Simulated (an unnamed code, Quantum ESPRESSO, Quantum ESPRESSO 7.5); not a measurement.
# Complex bands of AgCl, rock salt type, lattice constant set to 5.62 Å

How good a tunnel barrier is AgCl, rock salt type, lattice constant set to 5.62 Å?

Program: Quantum ESPRESSO 7.5. Level of theory: plane-wave DFT, PBE, SG15 norm-conserving pseudopotentials (cross-check by the unnamed code with PAW datasets). Results are calculated unless marked as measured.

### Step 1. Set-up

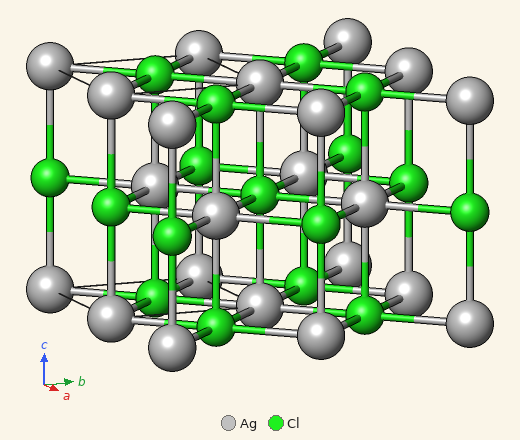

The cell as given, from the side, with the c axis up (silver light grey, chlorine green). 2×2×1 cells are drawn. Some periodic images of atoms are drawn too.

### Step 2. SCF with pw.x

pwcond needs a cell whose third axis lies along the current and stands perpendicular to the other two.

File scf.in:

```
&control
  prefix = 'scf'
  outdir = './out'
  pseudo_dir = './pseudo'
  calculation = 'scf'
  tprnfor = .true.
/
&system
  ibrav = 0
  nat = 4
  ntyp = 2
  ecutwfc = 60
  ecutrho = 240
  occupations = 'fixed'
  nbnd = 30
/
&electrons
  conv_thr = 1e-09
  mixing_beta = 0.6
  electron_maxstep = 120
/
ATOMIC_SPECIES
  Ag  107.8682  Ag_ONCV_PBE-1.2.upf
  Cl  35.4500  Cl_ONCV_PBE-1.2.upf
CELL_PARAMETERS angstrom
  3.97394011026840 0.00000000000000 0.00000000000000
  0.00000000000000 3.97394011026840 0.00000000000000
  0.00000000000000 0.00000000000000 5.62000000000000
ATOMIC_POSITIONS crystal
  Ag  0.000000000000 0.000000000000 0.000000000000
  Cl  0.500000000000 0.500000000000 0.000000000000
  Ag  0.500000000000 0.500000000000 0.500000000000
  Cl  0.000000000000 0.000000000000 0.500000000000
K_POINTS automatic
  6 6 6 0 0 0
```

Launch:

```sh
$ OMP_NUM_THREADS=1 mpirun -n 2 pw.x -nk 2 -in scf.in > scf.out
```

Output:

```text
Program PWSCF v.7.5 starts
[citation notice left out]

     Parallel version (MPI & OpenMP), running on       2 processor cores
     Number of MPI processes:                 2
     Threads/MPI process:                     1

     MPI processes distributed on     1 nodes
[...]
Current dimensions of program PWSCF are:
     Max number of different atomic species (ntypx) = 10
     Max number of k-points (npk) =  40000
     Max angular momentum in pseudopotentials (lmaxx) =  4
     Found identity + ( -0.5000 -0.5000 -0.5000) symmetry
     This is a supercell, fractional translations are disabled
     Message from routine setup:
     using ibrav=0 with symmetry is DISCOURAGED, use correct ibrav instead

     K-points division:     npool     =       2
     Subspace diagonalization in iterative solution of the eigenvalue problem:
     a serial algorithm will be used

     G-vector sticks info
     --------------------
     sticks:   dense  smooth     PW     G-vecs:    dense   smooth      PW
     Sum        1085    1085    317                37601    37601    5977

     Using Slab Decomposition

     bravais-lattice index     =            0
     lattice parameter (alat)  =       7.5097  a.u.
     unit-cell volume          =     598.9293 (a.u.)^3
     number of atoms/cell      =            4
     number of atomic types    =            2
     number of electrons       =        52.00
     number of Kohn-Sham states=           30
     kinetic-energy cutoff     =      60.0000  Ry
     charge density cutoff     =     240.0000  Ry
     scf convergence threshold =      1.0E-09
     mixing beta               =       0.6000
     number of iterations used =            8  plain     mixing
     Exchange-correlation= PBE
                           (   1   4   3   4   0   0   0)

     celldm(1)=   7.509658  celldm(2)=   0.000000  celldm(3)=   0.000000
     celldm(4)=   0.000000  celldm(5)=   0.000000  celldm(6)=   0.000000

     crystal axes: (cart. coord. in units of alat)
               a(1) = (   1.000000   0.000000   0.000000 )
               a(2) = (   0.000000   1.000000   0.000000 )
               a(3) = (   0.000000   0.000000   1.414214 )

     reciprocal axes: (cart. coord. in units 2 pi/alat)
               b(1) = (  1.000000  0.000000  0.000000 )
               b(2) = (  0.000000  1.000000  0.000000 )
               b(3) = (  0.000000  0.000000  0.707107 )

     PseudoPot. # 1 for Ag read from file:
     ./pseudo/Ag_ONCV_PBE-1.2.upf
     Pseudo is Norm-conserving, Zval = 19.0
     Generated using ONCVPSP code by D. R. Hamann
     Using radial grid of  602 points,  6 beta functions with:
                l(1) =   0
                l(2) =   0
                l(3) =   1
                l(4) =   1
                l(5) =   2
                l(6) =   2

     PseudoPot. # 2 for Cl read from file:
     ./pseudo/Cl_ONCV_PBE-1.2.upf
     Pseudo is Norm-conserving, Zval =  7.0
     Generated using ONCVPSP code by D. R. Hamann
     Using radial grid of  602 points,  4 beta functions with:
                l(1) =   0
                l(2) =   0
                l(3) =   1
                l(4) =   1

     atomic species   valence    mass     pseudopotential
     Ag               19.00   107.86820     Ag( 1.00)
     Cl                7.00    35.45000     Cl( 1.00)

     16 Sym. Ops., with inversion, found

   Cartesian axes

     site n.     atom                  positions (alat units)
         1        Ag     tau(   1) = (   0.0000000   0.0000000   0.0000000  )
         2        Cl     tau(   2) = (   0.5000000   0.5000000   0.0000000  )
         3        Ag     tau(   3) = (   0.5000000   0.5000000   0.7071068  )
         4        Cl     tau(   4) = (   0.0000000   0.0000000   0.7071068  )

     number of k points=    40
                       cart. coord. in units 2pi/alat
        k(    1) = (   0.0000000   0.0000000   0.0000000), wk =   0.0092593
        k(    2) = (   0.0000000   0.0000000   0.1178511), wk =   0.0185185
        k(    3) = (   0.0000000   0.0000000   0.2357023), wk =   0.0185185
        k(    4) = (   0.0000000   0.0000000  -0.3535534), wk =   0.0092593
        k(    5) = (   0.0000000   0.1666667   0.0000000), wk =   0.0370370
        k(    6) = (   0.0000000   0.1666667   0.1178511), wk =   0.0740741
        k(    7) = (   0.0000000   0.1666667   0.2357023), wk =   0.0740741
        k(    8) = (   0.0000000   0.1666667  -0.3535534), wk =   0.0370370
        k(    9) = (   0.0000000   0.3333333   0.0000000), wk =   0.0370370
        k(   10) = (   0.0000000   0.3333333   0.1178511), wk =   0.0740741
[...]
k(   40) = (  -0.5000000  -0.5000000  -0.3535534), wk =   0.0092593

     Dense  grid:    37601 G-vectors     FFT dimensions: (  40,  40,  54)

     Estimated max dynamical RAM per process >      82.92 MB

     Estimated total dynamical RAM >     156.66 MB

     Initial potential from superposition of free atoms

     starting charge      51.9125, renormalised to      52.0000
     Starting wfcs are random

     total cpu time spent up to now is        1.2 secs

     per-process dynamical memory:    70.3 Mb

     Self-consistent Calculation

     iteration #  1     ecut=    60.00 Ry     beta= 0.60
     Davidson diagonalization with overlap
     ethr =  1.00E-02,  avg # of iterations = 10.3

     Threshold (ethr) on eigenvalues was too large:
     Diagonalizing with lowered threshold

     Davidson diagonalization with overlap
     ethr =  4.09E-04,  avg # of iterations =  2.1

     total cpu time spent up to now is       14.3 secs

     total energy              =    -635.72616318 Ry
     estimated scf accuracy    <       0.22032576 Ry

     iteration #  2     ecut=    60.00 Ry     beta= 0.60
[...]
total energy              =    -635.78100373 Ry
     estimated scf accuracy    <       0.03986425 Ry

     iteration #  3     ecut=    60.00 Ry     beta= 0.60
[...]
total energy              =    -635.79004391 Ry
     estimated scf accuracy    <       0.00169879 Ry

     iteration #  4     ecut=    60.00 Ry     beta= 0.60
[...]
total energy              =    -635.79030509 Ry
     estimated scf accuracy    <       0.00016695 Ry

     iteration #  5     ecut=    60.00 Ry     beta= 0.60
[...]
total energy              =    -635.79032678 Ry
     estimated scf accuracy    <       0.00000525 Ry

     iteration #  6     ecut=    60.00 Ry     beta= 0.60
[...]
total energy              =    -635.79032800 Ry
     estimated scf accuracy    <       0.00000040 Ry

     iteration #  7     ecut=    60.00 Ry     beta= 0.60
[...]
total energy              =    -635.79032810 Ry
     estimated scf accuracy    <          6.8E-09 Ry

     iteration #  8     ecut=    60.00 Ry     beta= 0.60
[...]
total energy              =    -635.79032810 Ry
     estimated scf accuracy    <       0.00000001 Ry

     iteration #  9     ecut=    60.00 Ry     beta= 0.60
[...]
End of self-consistent calculation

          k = 0.0000 0.0000 0.0000 (  4743 PWs)   bands (ev):

   -82.1471 -82.1471 -45.6372 -45.6359 -45.6359 -45.6351 -45.6350 -45.6350
    -7.2361  -6.8268   3.6068   4.7917   4.7917   5.0145   5.2997   5.2997
     5.2998   5.3434   5.3435   5.4784   5.4785   5.4785   5.5114   5.7301
     5.7301   5.7945   8.5764  10.1320  15.7665  16.1574

          k = 0.0000 0.0000 0.1179 (  4722 PWs)   bands (ev):

   -82.1471 -82.1471 -45.6370 -45.6358 -45.6358 -45.6352 -45.6350 -45.6350
    -7.2039  -6.8483   3.4802   4.6006   4.7679   4.7679   5.0334   5.1075
     5.1075   5.2804   5.3546   5.5000   5.6701   5.6701   5.7860   5.7860
     5.9709   5.9989   9.0347  10.3570  15.8221  15.8501

          k = 0.0000 0.0000 0.2357 (  4710 PWs)   bands (ev):

   -82.1471 -82.1471 -45.6367 -45.6357 -45.6357 -45.6356 -45.6352 -45.6352
    -7.1187  -6.9121   3.3355   3.8829   4.7415   4.7415   4.9012   4.9012
     5.0852   5.2278   5.3851   5.4690   5.8618   5.8618   5.8906   5.8906
     6.2371   6.2685  10.0923  10.9014  15.1246  16.1054

          k = 0.0000 0.0000-0.3536 (  4666 PWs)   bands (ev):

   -82.1471 -82.1471 -45.6361 -45.6361 -45.6354 -45.6354 -45.6354 -45.6354
    -7.0101  -7.0101   3.4431   3.4431   4.7766   4.7766   4.7766   4.7766
     5.1563   5.1563   5.4269   5.4269   5.9370   5.9370   5.9370   5.9370
     6.3416   6.3416  10.9974  10.9974  15.1208  15.1208

          k = 0.0000 0.1667 0.0000 (  4699 PWs)   bands (ev):

   -82.1471 -82.1471 -45.6370 -45.6361 -45.6358 -45.6353 -45.6352 -45.6350
    -7.1730  -6.8139   3.6672   4.1017   4.3249   4.4974   4.5774   4.9523
     5.2977   5.3334   5.3864   5.7065   5.7527   5.7760   5.7844   5.9530
     6.1686   6.3864   9.3861  10.7097  15.4363  15.9434

          k = 0.0000 0.1667 0.1179 (  4703 PWs)   bands (ev):

   -82.1471 -82.1471 -45.6370 -45.6360 -45.6358 -45.6356 -45.6351 -45.6351
    -7.1436  -6.8315   3.4958   4.1282   4.3153   4.3587   4.5227   4.5227
     5.2970   5.3807   5.3807   5.6188   5.6891   5.8054   6.2057   6.2178
     6.4045   6.4046   9.6730  10.9018  15.1962  15.8498

[...]
highest occupied, lowest unoccupied level (ev):     7.5956    8.5764

!    total energy              =    -635.79032810 Ry
     estimated scf accuracy    <          9.3E-10 Ry

     The total energy is the sum of the following terms:
     one-electron contribution =    -354.24764102 Ry
     hartree contribution      =     193.06066212 Ry
     xc contribution           =     -66.01406226 Ry
     ewald contribution        =    -408.58928694 Ry

     convergence has been achieved in   9 iterations

     Forces acting on atoms (cartesian axes, Ry/au):

     atom    1 type  1   force =     0.00000000    0.00000000    0.00000000
     atom    2 type  2   force =     0.00000000    0.00000000    0.00000000
     atom    3 type  1   force =     0.00000000    0.00000000    0.00000000
     atom    4 type  2   force =     0.00000000    0.00000000    0.00000000

     Total force =     0.000000     Total SCF correction =     0.000000

[...]
=------------------------------------------------------------------------------=
   JOB DONE.
=------------------------------------------------------------------------------=
```

Elapsed: 43 s, on 2 MPI ranks of Arm Neoverse V2, shared host; peak memory 0.24 GiB; 86 s of CPU time.

Numbers from this step:

| Quantity | Value |
| --- | --- |
| free energy | -8650.3681 eV |
| valence top, on the run's zero | 7.596 eV |
| conduction bottom, on the run's zero | 8.576 eV |
| gap by band count | 0.9808 eV |

The run needed 9 iterations to bring the estimated error under 1e-09 Ry.

(Continued in part 2 of 4.)

[Logs are printed without paths, hosts, clocks, repeated set-up lines and the standing remarks that a program may print on its own settings, such as how far it seeks lower states.]

[Hosts, paths, dates, database ids (printed as entryN), source tags and the programs' standing remarks are cut or masked in the printed files.]

[Maps of the electrostatic potential energy from the unnamed code leave out the sawtooth potential of an applied field or a dipole correction, so their vacuum need not be flat; planar profiles and work functions include it.]
